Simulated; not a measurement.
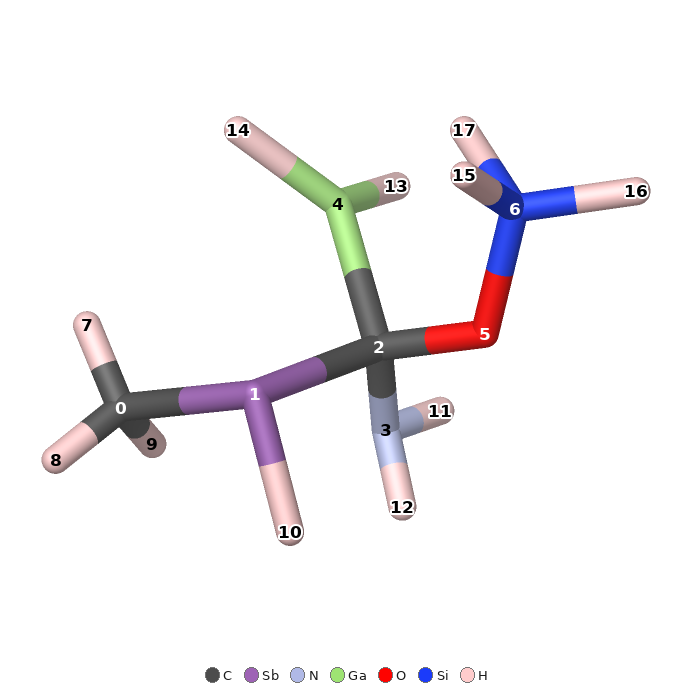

The structure as it stands in the input. Atoms are numbered from 0, in the order of the input.

Input:

```yaml
crystal:
  periodic: [false, false, false]
  atoms:
    - {symbol: C, position_ang: [-0.681239, -2.089290, -1.769184]}
    - {symbol: Sb, position_ang: [0.216854, -1.935517, 0.183802]}
    - {symbol: C, position_ang: [0.504165, 0.235667, 0.067604]}
    - {symbol: N, position_ang: [1.291483, 0.564019, -1.058364]}
    - {symbol: Ga, position_ang: [-1.255847, 1.224706, -0.147129]}
    - {symbol: O, position_ang: [1.161830, 0.643646, 1.322937]}
    - {symbol: Si, position_ang: [0.178256, 1.138265, 2.524254]}
    - {symbol: H, position_ang: [-1.739129, -1.834551, -1.696328]}
    - {symbol: H, position_ang: [-0.591070, -3.113642, -2.130670]}
    - {symbol: H, position_ang: [-0.175233, -1.407332, -2.451397]}
    - {symbol: H, position_ang: [1.809131, -2.240894, -0.391097]}
    - {symbol: H, position_ang: [1.428347, 1.561941, -1.175175]}
    - {symbol: H, position_ang: [2.187956, 0.090456, -1.084690]}
    - {symbol: H, position_ang: [-1.128843, 2.679762, -0.733833]}
    - {symbol: H, position_ang: [-2.635501, 0.485548, -0.026012]}
    - {symbol: H, position_ang: [-0.401317, 0.048942, 3.347434]}
    - {symbol: H, position_ang: [0.850862, 2.147030, 3.372274]}
    - {symbol: H, position_ang: [-1.020708, 1.801245, 1.845575]}
basis:
  gaussian: {orbitals: def2-SVP}
hamiltonian: {xc: {name: r2SCAN}}
md: {timestep: 2 fs, n_steps: 20, ensemble: nvt_nose_hoover, temperature: 1500, initial_velocities: maxwell_boltzmann, seed: 713}
```

It was started with:

```sh
dft run in.yaml --threads 5 --pin off --events-out ev --progress --plain --max-ram 66560MiB --backend cuda --devices 0, --max-vram 37GiB
```

Result (its end):

```
mean field -72565.97713227 eV, -2666.7504726251 hartree, gradient 1.6e-5 eV, S^2 0.000000; 0 other end points of the search recorded, 0 dependent functions left out
the calculation of the forces begins
reference -72565.97714721 eV, -2666.7504731741 hartree; 53, 53 occupied and 134, 134 virtual orbitals, 2136 factors
2136 factors; their error is unknown
mean field -72565.97713227 eV, -2666.7504726251 hartree, gradient 2.7e-5 eV, S^2 0.000000; 1 other end points of the search recorded, 0 dependent functions left out
the calculation of the forces begins
reference -72565.97714721 eV, -2666.7504731741 hartree; 53, 53 occupied and 134, 134 virtual orbitals, 2136 factors
md step    20: t =    40.00 fs  T =   831.3 K  F+E_penalty+E_count = -72565.97713227 eV  E_kin = 1.719314 eV  conserved = -72564.36885449 eV  (34 SCF iters)
Total energy: -72565.97714721 eV, -2666.7504731741 hartree
Atom 0 at    -0.987779    -2.011821    -1.734334 Å, force     0.789941     0.033128     0.453011 eV/Å
Atom 1 at     0.156507    -1.886471     0.171564 Å, force     1.608351     0.550643    -0.827324 eV/Å
Atom 2 at     0.788247     0.422527     0.154084 Å, force    -2.267698     0.842043    -3.197614 eV/Å
Atom 3 at     1.655829     0.839466    -0.935802 Å, force     1.291383    -1.558940     0.446258 eV/Å
Atom 4 at    -1.277765     1.015262    -0.265025 Å, force     1.417938    -0.585062    -0.176541 eV/Å
Atom 5 at     1.241149     0.756392     1.380960 Å, force     0.548728     0.413308     1.631557 eV/Å
Atom 6 at     0.278408     1.153066     2.679715 Å, force    -0.488810     0.110434     1.074913 eV/Å
Atom 7 at    -2.063034    -1.854389    -1.358683 Å, force     1.289669    -0.382757    -1.527746 eV/Å
Atom 8 at    -0.625077    -2.995645    -2.125296 Å, force    -1.182425    -0.069278     0.609668 eV/Å
Atom 9 at    -0.465901    -1.388303    -2.506745 Å, force    -1.120276     0.589451     0.639412 eV/Å
Atom 10 at     1.683297    -2.085237    -0.764012 Å, force    -0.649271    -0.149334     0.564320 eV/Å
Atom 11 at     1.686572     1.880908    -1.073836 Å, force     0.377683    -1.384343     0.384639 eV/Å
Atom 12 at     2.639759     0.313693    -0.949743 Å, force    -2.518712     1.829062     0.128736 eV/Å
Atom 13 at    -1.975323     1.551565    -1.558626 Å, force     0.165501     0.159961    -0.068531 eV/Å
Atom 14 at    -2.170016     0.244816     0.745570 Å, force    -0.336533    -0.136421     0.393688 eV/Å
Atom 15 at    -0.564736     0.135501     3.306405 Å, force     0.070192    -1.059321    -0.064590 eV/Å
Atom 16 at     1.215756     1.627405     3.656726 Å, force     0.845216     0.257609     0.700138 eV/Å
Atom 17 at    -0.815936     2.171829     2.736123 Å, force     0.159121     0.539818    -1.163996 eV/Å
Dipole moment:     0.122092     0.104241    -0.156711 e Å
```

Self-consistency was reached.

Timing: the run behind this (18 atoms in its input) took 45 s (wall time) on one NVIDIA H100 GPU, with 5 threads of AMD EPYC 7R13. The host and GPU were shared with other jobs. The program was a development build.
